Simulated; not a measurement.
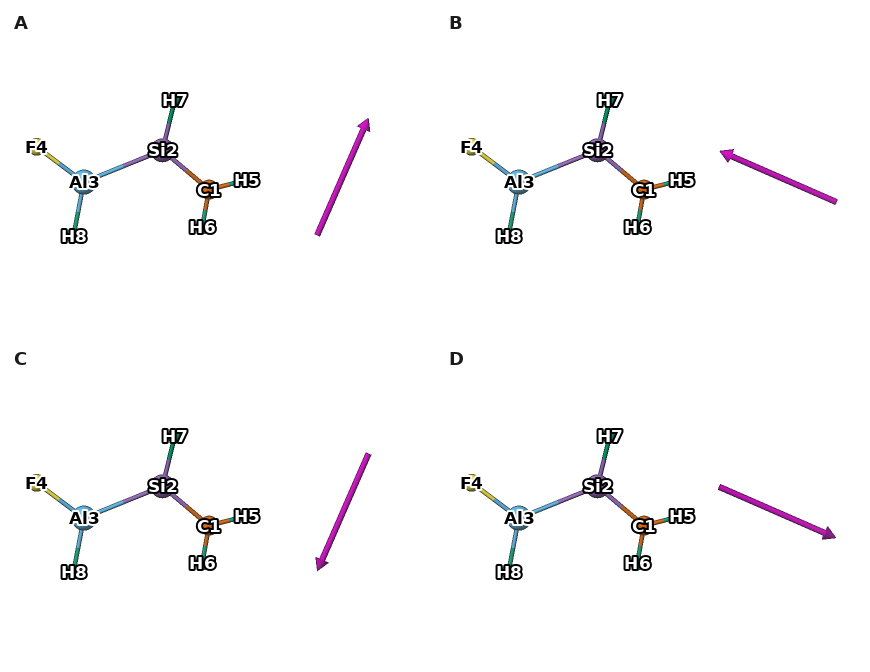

The same molecule four times, each with an arrow. The geometry was computed by an optimisation with PBE-D4/def2-SVP. No frequency run is at hand to confirm it as a minimum. Method: RKS PBE-D4/def2-SVP.

### Which arrow points along the dipole moment, from the negative to the positive end?

D. The dipole moment is 1.15 D; it points from the side of F4 to the side of H5 (the outermost atoms at the two ends).

Cost: the run behind this (8 atoms in its input) took 12 s (wall time) on 2 threads of AMD EPYC 7B13. The host was shared, and the program was a development build.
